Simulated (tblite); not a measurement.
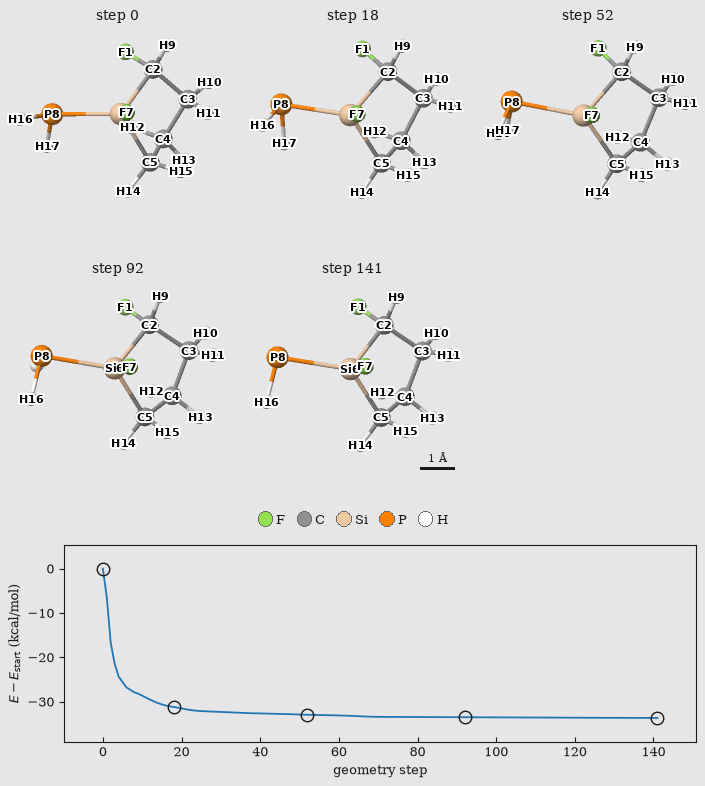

Frames of a relaxation of C$_{4}$H$_{9}$F$_{2}$PSi, marked on the history of the run. Style: ball-and-stick. Shown at a tilt.

The calculation used tblite 0.8.0, GFN2-xTB geometry optimisation, gas phase. 

> Describe the path.

Over 141 geometry steps the energy falls by 33.6 kcal/mol. The atom that moves furthest after the best rigid fit is H17 (1.40 Å). By element the largest moves are H 1.40 Å, P 0.75 Å, C 0.28 Å, Si 0.18 Å, F 0.13 Å. Some distances before and after: P8–H17 1.458 → 1.385 Å, P8–H16 1.437 → 1.388 Å, Si6–P8 2.191 → 2.232 Å, C2–Si6 1.886 → 1.926 Å. Bond angles that change, for instance: H16–P8–H17 113.5° → 92.9°, Si6–P8–H16 114.3° → 94.8°, C5–Si6–P8 108.0° → 125.6°. Among other motions, torsion angles change about C3–C4 by about 25°. Cost: 1.2 s on 1 thread of Arm Neoverse V1, with other jobs on the host. From step 0 to 18: H11 moves most (0.37 Å), energy −31.2 kcal/mol. From step 18 to 52: H17 moves most (0.54 Å), energy −1.75 kcal/mol. From step 52 to 92: H17 moves most (0.54 Å), energy −0.55 kcal/mol. From step 92 to 141: H16 moves most (0.40 Å), energy −0.17 kcal/mol.

| step | E − E(0), kcal/mol |
| --- | --- |
| 0 | 0.00 |
| 1 | -6.45 |
| 2 | -16.69 |
| 3 | -21.42 |
| 4 | -24.31 |
| 5 | -25.55 |
| 6 | -26.77 |
| 7 | -27.30 |
| 8 | -27.86 |
| 9 | -28.19 |
| 10 | -28.61 |
| 17 | -31.03 |
| 24 | -32.04 |
| 31 | -32.33 |
| 38 | -32.59 |
| 44 | -32.71 |
| 51 | -32.91 |
| 58 | -33.04 |
| 65 | -33.25 |
| 72 | -33.41 |
| 79 | -33.43 |
| 86 | -33.44 |
| 93 | -33.48 |
| 100 | -33.52 |
| 107 | -33.55 |
| 113 | -33.57 |
| 120 | -33.59 |
| 127 | -33.61 |
| 134 | -33.63 |
| 141 | -33.64 |
